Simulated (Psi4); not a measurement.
# CHBr2F (dibromofluoromethane), step by step

Wanted: a geometry optimisation (wB97X-D/6-311G**), then the harmonic vibrations of CHBr2F (dibromofluoromethane). Input form: an ASE script.

The calculation is run with Psi4 1.11.

### Step 1. Starting point

CHBr2F: 5 atoms, total charge 0, spin state singlet. As SMILES, `FC(Br)Br`. The coordinates come from a PBE0-D4/def2-TZVP relaxation. The run starts from this shape.

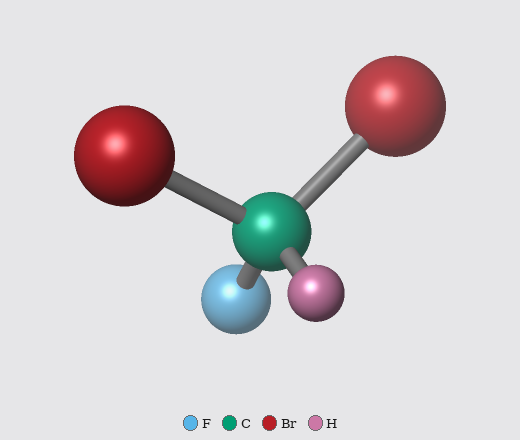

Viewed from a chosen angle; fluorine blue, carbon teal, bromine red, hydrogen pink.

### Step 2. A structure relaxation at wB97X-D/6-311G(d,p) (density fitting with def2-universal-jkfit) (run 1)

chbr2f.xyz

```xyz
5
CHBr2F
F     -0.600920    -0.184840     1.263390
C     -0.045380     0.120690     0.085480
Br     1.772910    -0.516240     0.041810
Br    -1.107080    -0.618300    -1.342960
H     -0.019530     1.198700    -0.047720
```

chbr2f_ase.py

```python
import numpy as np
from ase.calculators.psi4 import Psi4
from ase.io import read
from ase.optimize import FIRE

a = read('chbr2f.xyz')
calc = Psi4(atoms=a, method='wb97x-d', basis='6-311G**', memory='1600MB', num_threads=1, charge=0, multiplicity=1, label='psi4-calc')
calc.psi4.set_options({'df_basis_scf': 'def2-universal-jkfit'})
a.calc = calc

opt = FIRE(a)
done = opt.run(fmax=0.05, steps=40)
print('converged:', done)
for s, p in zip(a.symbols, a.positions):
    print(f'{s:2s} {p[0]:12.6f} {p[1]:12.6f} {p[2]:12.6f}')
```

Command:

```console
$ python chbr2f_ase.py
```

psi4-calc.dat:

```text
[...]
  Running in c1 symmetry.
[...]
  Nuclear repulsion =  481.460256211603621
[...]
  Multiplicity = 1
[...]
  Nalpha       = 43
  Nbeta        = 43
[...]
    Number of basis functions: 130
[...]
   @DF-RKS iter   1: -5286.04957349610413   -2.43050e+00   2.29568e-02 DIIS/ADIIS
[...]
   @DF-RKS iter  12: -5286.87732815129948   -6.36646e-12   3.44388e-09 DIIS
[...]
    Orbital Energies [Eh]
    ---------------------
    Doubly Occupied:
       1A   -483.124567     2A   -483.124566     3A    -62.675782
       4A    -62.675780     5A    -56.471508     6A    -56.471506
       7A    -56.467381     8A    -56.467380     9A    -56.467310
      10A    -56.467310    11A    -24.844687    12A    -10.487970
      13A     -8.833943    14A     -8.833932    15A     -6.657883
      16A     -6.657883    17A     -6.643823    18A     -6.643822
      19A     -6.643607    20A     -6.643607    21A     -2.758057
      22A     -2.758030    23A     -2.754098    24A     -2.754085
      25A     -2.753933    26A     -2.753921    27A     -2.742652
      28A     -2.742649    29A     -2.742649    30A     -2.742646
      31A     -1.371733    32A     -0.957543    33A     -0.891791
      34A     -0.772048    35A     -0.657405    36A     -0.606185
[...]
  @DF-RKS Final Energy: -5286.87732815129948
   => Energetics <=
    Nuclear Repulsion Energy =            481.4602562116036211
    One-Electron Energy =               -8316.3791141456258629
    Two-Electron Energy =                2696.4215153493714752
    DFT Exchange-Correlation Energy =    -148.3792096151439353
    Empirical Dispersion Energy =          -0.0007759515047366
    VV10 Nonlocal Energy =                  0.0000000000000000
    Total Energy =                      -5286.8773281512994799
[...]
 Multipole Moments:
 ------------------------------------------------------------------------------------
     Multipole            Electronic (a.u.)      Nuclear  (a.u.)        Total (a.u.)
 ------------------------------------------------------------------------------------
 L = 1.  Multiply by 2.5417464519 to convert [e a0] to [Debye]
 Dipole X            :          1.5235371           -1.4636057            0.0599315
 Dipole Y            :         -2.3608440            2.8397830            0.4789390
 Dipole Z            :         -2.9945968            2.8346591           -0.1599377
 Magnitude           :                                                    0.5084824
[...]
  -Total Gradient:
     Atom            X                  Y                   Z
    ------   -----------------  -----------------  -----------------
       1       -0.000165955917    -0.000088705690     0.000351260424
       2       -0.000178029222    -0.000005941319     0.000371106579
       3        0.000052422888    -0.000285176828    -0.000416759852
       4        0.000308783815    -0.000276320553    -0.000293521343
       5        0.000081227660     0.000435618737    -0.000200588228
[...]
```

The script printed:

```text
Step     Time          Energy          fmax
FIRE:    0 hh:mm:ss  -143863.257837        0.193180
FIRE:    1 hh:mm:ss  -143863.258795        0.141896
FIRE:    2 hh:mm:ss  -143863.259364        0.141184
FIRE:    3 hh:mm:ss  -143863.259598        0.133123
FIRE:    4 hh:mm:ss  -143863.259680        0.104616
FIRE:    5 hh:mm:ss  -143863.259779        0.060069
FIRE:    6 hh:mm:ss  -143863.259840        0.026112
converged: True
F     -0.602080    -0.184550     1.265781
C     -0.045491     0.122728     0.085565
Br     1.781457    -0.517541     0.044017
Br    -1.114051    -0.620150    -1.348215
H     -0.020219     1.200391    -0.046415
```

Wall time 57 s (1 thread of Intel Xeon 6975P-C (Granite Rapids), shared host); peak memory 0.89 GiB.

Step by step:

```csv
step,energy from the first frame kept (eV),largest force (eV/Å)
0,0.0000,0.1932
1,-0.0010,0.1419
2,-0.0015,0.1412
3,-0.0018,0.1331
4,-0.0018,0.1046
5,-0.0019,0.0601
6,-0.0020,0.0261
```

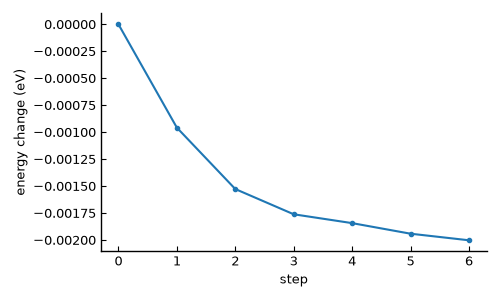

Energy along the run.

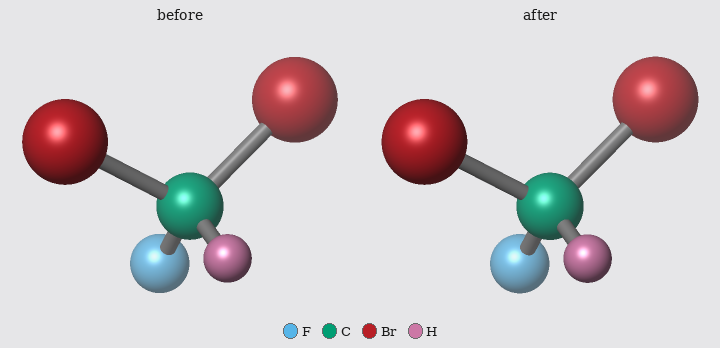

Before and after, at one scale.

After the run. Bond lengths: F1–C2 1.341 Å, C2–Br3 1.936 Å, C2–Br4 1.936 Å, C2–H5 1.086 Å. Angles: F1–C2–Br3 109.6°, F1–C2–Br4 109.6°, Br3–C2–Br4 112.2°, F1–C2–H5 110.1°, Br3–C2–H5 107.7°, Br4–C2–H5 107.7°.

### Step 3. The harmonic vibrations at wB97X-D/6-311G(d,p) (density fitting with def2-universal-jkfit) (run 2)

run_ase.py

```python
import numpy as np
from ase.calculators.psi4 import Psi4
from ase import Atoms
from ase.vibrations import Vibrations

atoms = Atoms(['F', 'C', 'Br', 'Br', 'H'], positions=[
    [-0.602608, -0.183407, 1.266797],
    [-0.046019, 0.123871, 0.086580],
    [1.780929, -0.516398, 0.045033],
    [-1.114580, -0.619007, -1.347200],
    [-0.020748, 1.201535, -0.045399],
])
calc = Psi4(atoms=atoms, method='wb97x-d', basis='6-311G**', memory='1600MB', num_threads=1, charge=0, multiplicity=1, label='psi4-calc')
calc.psi4.set_options({'df_basis_scf': 'def2-universal-jkfit'})
atoms.calc = calc

vib = Vibrations(atoms, delta=0.01)
vib.run()
vib.summary()
```

Command:

```console
$ python run_ase.py
```

psi4-calc.dat:

```text
[...]
  Running in c1 symmetry.
[...]
  Nuclear repulsion =  481.456638666164110
[...]
  Multiplicity = 1
[...]
  Nalpha       = 43
  Nbeta        = 43
[...]
    Number of basis functions: 130
[...]
   @DF-RKS iter   1: -5286.04983092308612   -2.43052e+00   2.29555e-02 DIIS/ADIIS
[...]
   @DF-RKS iter  12: -5286.87732026142112   -3.63798e-12   3.44581e-09 DIIS
[...]
    Orbital Energies [Eh]
    ---------------------
    Doubly Occupied:
       1A   -483.124742     2A   -483.124527     3A    -62.675950
       4A    -62.675741     5A    -56.471680     6A    -56.471467
       7A    -56.467549     8A    -56.467479     9A    -56.467341
      10A    -56.467271    11A    -24.844289    12A    -10.487755
      13A     -8.834102    14A     -8.833898    15A     -6.658057
      16A     -6.657843    17A     -6.643980    18A     -6.643784
      19A     -6.643768    20A     -6.643568    21A     -2.758216
      22A     -2.758003    23A     -2.754258    24A     -2.754097
      25A     -2.754052    26A     -2.753887    27A     -2.742807
      28A     -2.742803    29A     -2.742613    30A     -2.742609
      31A     -1.371502    32A     -0.957471    33A     -0.891813
      34A     -0.772223    35A     -0.657081    36A     -0.606110
[...]
  @DF-RKS Final Energy: -5286.87732026142112
   => Energetics <=
    Nuclear Repulsion Energy =            481.4566386661641104
    One-Electron Energy =               -8316.3704340069834871
    Two-Electron Energy =                2696.4168950099374342
    DFT Exchange-Correlation Energy =    -148.3796440172176858
    Empirical Dispersion Energy =          -0.0007759133219172
    VV10 Nonlocal Energy =                  0.0000000000000000
    Total Energy =                      -5286.8773202614211186
[...]
 Multipole Moments:
 ------------------------------------------------------------------------------------
     Multipole            Electronic (a.u.)      Nuclear  (a.u.)        Total (a.u.)
 ------------------------------------------------------------------------------------
 L = 1.  Multiply by 2.5417464519 to convert [e a0] to [Debye]
 Dipole X            :          1.5222237           -1.4636050            0.0586187
 Dipole Y            :         -2.3621034            2.8397828            0.4776794
 Dipole Z            :         -3.0053817            2.8449296           -0.1604522
 Magnitude           :                                                    0.5073053
[...]
  -Total Gradient:
     Atom            X                  Y                   Z
    ------   -----------------  -----------------  -----------------
       1        0.000045656197     0.000660811429    -0.000006826927
       2       -0.000122039896     0.000307355967    -0.000465939973
       3        0.000043207552    -0.000281364062    -0.000343767895
       4        0.000148106379    -0.000635302464    -0.000415292247
       5       -0.000013222526    -0.000273743868     0.001029918763
[...]
```

The script printed:

```text
---------------------
  #    meV     cm^-1
---------------------
  0    0.3i      2.5i
  1    0.2i      1.6i
  2    0.1i      0.8i
  3    0.3       2.8
  4    0.5       4.3
  5    2.0      16.5
  6   21.5     173.0
  7   37.5     302.8
  8   45.4     366.4
  9   78.5     633.4
 10   89.9     724.9
 11  139.3    1123.9
 12  150.1    1210.5
 13  166.5    1342.7
 14  393.3    3172.3
---------------------
Zero-point energy: 0.562 eV
```

Wall time 4.2 min (1 thread of Intel Xeon 6975P-C (Granite Rapids), shared host); peak memory 1.3 GiB.

### Step 4. Summary of results

| quantity | value |
| --- | --- |
| run 1, wB97X-D/6-311G**: total energy at the end | -5286.87733 Eh |
| run 1, wB97X-D/6-311G**: dipole moment | 1.29 D |
| run 1, wB97X-D/6-311G**: HOMO energy | -10.22 eV |
| run 1, wB97X-D/6-311G**: LUMO energy | 0.41 eV |
| run 1, wB97X-D/6-311G**: HOMO–LUMO gap | 10.64 eV |
| run 1, wB97X-D/6-311G**: dispersion energy | -2.04 kJ/mol |

In words: The optimisation (run 1, wB97X-D/6-311G**) took 6 steps and changed the energy by -0.002 eV.
